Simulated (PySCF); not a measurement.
# One shape, several levels: H2Se2

Aim: a comparison of 6 runs (B2PLYP/STO-3G, B3LYP/STO-3G, PBE0/STO-3G, CCSDT(Q)/STO-3G, NEVPT2(2,2)/STO-3G, QCISD(T)/STO-3G) of H2Se2. The job is set up through a Python script.

Program for the calculation: PySCF 2.14.0.

2 further runs of the same task are left out: 2 set aside as unsound or not needed.

## Step 1: The system as given

H2Se2: 4 atoms, total charge 0, spin state singlet. Geometry: a GFN2-xTB relaxation, a rough one for these elements and not checked as a minimum.

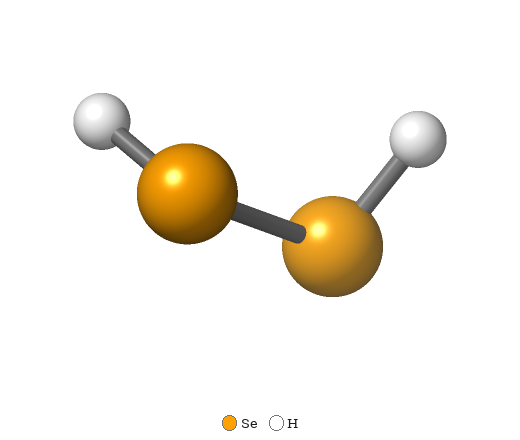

Viewed from a chosen angle; selenium orange, hydrogen white.

## Step 2: The energy at B2PLYP/STO-3G (run 1)

File run.py:

```python
from pyscf import gto, dft, mp

system = gto.Mole()
system.atom = '''
Se    -0.981300    -0.330470    -0.689270
Se     1.180770    -0.391040     0.023760
H     -1.108110     1.118040    -0.790590
H      0.908650    -0.396530     1.456110
'''
system.max_memory = 1860
system.charge = 0
system.basis = 'sto-3g'
system.verbose = 3
system.build()

ks = dft.RKS(system)
ks.xc = '0.53*HF + 0.47*B88, 0.73*LYP'
ks.grids.level = 5
ks.conv_tol = 1e-10
ks.kernel()
if not ks.converged:
    ks = ks.newton().run(ks.mo_coeff, ks.mo_occ)

pt = mp.MP2(ks, frozen=18).run()
energy = ks.e_tot + 0.27 * pt.e_corr
print('PT2 part  %.8f' % (0.27 * pt.e_corr))
print('E = %.10f Eh' % energy)
```

Launch:

```
$ OMP_NUM_THREADS=1 python run.py
```

Standard output:

```text
converged SCF energy = -4750.275428204
E(RMP2) = -4750.32837112319  E_corr = -0.0529429191851176
E(SCS-RMP2) = -4750.33758897742  E_corr = -0.0621607734232273
PT2 part  -0.01429459
E = -4750.2897227922 Eh
```

It took 4.2 s on 1 thread of Arm Neoverse V1, shared host; peak memory 0.27 GiB.

## Step 3: A single-point energy at B3LYP/STO-3G (run 2)

File run.py:

```python
from pyscf import gto, dft

mol = gto.Mole()
mol.atom = 'Se -0.981300 -0.330470 -0.689270; Se 1.180770 -0.391040 0.023760; H -1.108110 1.118040 -0.790590; H 0.908650 -0.396530 1.456110'
mol.basis = 'sto-3g'
mol.verbose = 3
mol.max_memory = 1860
mol.spin = 0
mol.charge = 0
mol.build()

mf = dft.RKS(mol)
mf.xc = 'b3lyp'
mf.conv_tol = 1e-10
mf.grids.level = 5
mf.kernel()
if not mf.converged:
    mf = mf.newton().run(mf.mo_coeff, mf.mo_occ)

e_tot = mf.e_tot
print(f'total energy: {e_tot:.8f} hartree')
```

Launch:

```
$ OMP_NUM_THREADS=1 python run.py
```

Standard output:

```text
converged SCF energy = -4750.91989054531
total energy: -4750.91989055 hartree
```

Wall time 4.5 s (1 thread of Arm Neoverse V1, shared host); peak memory 0.27 GiB.

## Step 4: A single-point energy at PBE0/STO-3G (run 3)

File run.py:

```python
from pyscf import gto, dft

molecule = gto.M(
    atom='Se -0.981300 -0.330470 -0.689270; Se 1.180770 -0.391040 0.023760; H -1.108110 1.118040 -0.790590; H 0.908650 -0.396530 1.456110',
    verbose=3,
    max_memory=1860,
    basis='sto-3g',
)

mf = dft.RKS(molecule)
mf.xc = 'pbe0'
mf.conv_tol = 1e-10
mf.grids.level = 5
mf.kernel()
if not mf.converged:
    mf = mf.newton().run(mf.mo_coeff, mf.mo_occ)

energy = mf.e_tot
print('Final energy', energy)
```

Launch:

```
$ OMP_NUM_THREADS=1 python run.py
```

Standard output:

```text
converged SCF energy = -4750.51701140119
Final energy -4750.517011401193
```

Run time: 4.2 s. Hardware: 1 thread of Arm Neoverse V1, shared host; peak memory 0.27 GiB.

Runs 4 to 5 aren't shown in full; the table further down has their settings and results.

## Step 5: A single-point energy at QCISD(T)/STO-3G (run 6)

File job.py:

```python
from pyscf import gto, cc

molecule = gto.M(
    atom='''
Se    -1.854388    -0.624498    -1.302532
Se     2.231332    -0.738959     0.044900
H     -2.094024     2.112789    -1.493999
H      1.717100    -0.749333     2.751649
''',
    spin=0,
    charge=0,
    unit='bohr',
    basis='sto-3g',
    verbose=3,
    max_memory=1860,
)

hf = molecule.RHF()
hf.conv_tol = 1e-10
hf.kernel()
if not hf.converged:
    hf = hf.newton().run(hf.mo_coeff, hf.mo_occ)

mycc = cc.QCISD(hf, frozen=18)
mycc.kernel()
e_t = mycc.qcisd_t()
e_tot = mycc.e_tot + e_t
print('Final energy', e_tot)
```

Launch:

```
$ OMP_NUM_THREADS=1 python job.py
```

Standard output:

```text
converged SCF energy = -4748.27176313135
E(QCISD) = -4748.330603181745  E_corr = -0.05884005039375333
QCISD(T) correction = -0.000226615994755801
Final energy -4748.330829797739
```

Wall time 1 s (1 thread of Arm Neoverse V1, shared host); peak memory 0.12 GiB.

## Step 6: All runs side by side

```tsv
run	level	frozen core orbitals	integration grid	energy (Eh)	dipole moment (D) of the reference	HOMO energy (eV)	LUMO energy (eV)	wall time
1	B2PLYP/STO-3G	18	5	-4750.289723	1.57	-5.80	4.15	4.2 s
2	B3LYP/STO-3G	–	5	-4750.919891	1.51	-4.43	2.33	4.5 s
3	PBE0/STO-3G	–	5	-4750.517011	1.64	-4.70	2.53	4.2 s
4	CCSDT(Q)/STO-3G	18	–	-4748.330915	1.63	-7.68	6.86	19 s
5	NEVPT2(2,2)/STO-3G	–	–	-4748.316138	1.63	-7.68	6.86	1.6 s
6	QCISD(T)/STO-3G	18	–	-4748.330830	1.63	-7.68	6.86	1 s
```

## Step 7: Results

```
                                           quantity           value
                                run 6: total energy  -4748.33083 Eh
        run 6: dipole moment (Hartree–Fock density)          1.63 D
         run 6: HOMO energy (Hartree–Fock orbitals)        -7.68 eV
         run 6: LUMO energy (Hartree–Fock orbitals)         6.86 eV
       run 6: HOMO–LUMO gap (Hartree–Fock orbitals)        14.54 eV
run 6: correlation energy (18 core orbitals frozen)       -59.1 mEh
                              run 6: (T) correction       -0.23 mEh
                               run 6: T1 diagnostic           0.004
```

In words: Over runs 1, 2, 3 the dipole moment (its size) runs from 1.51 D (B3LYP/STO-3G) to 1.64 D (PBE0/STO-3G). Over runs 1, 2, 3 the HOMO–LUMO gap runs from 6.76 eV (B3LYP/STO-3G) to 9.95 eV (B2PLYP/STO-3G). A double hybrid's value is that of its SCF part. Totals of different functionals can't be ranked against each other. In runs 1, 2, 3, 4, 5, 6 the basis is minimal, so the values are rough. All runs together took 35 s, the longest 19 s.
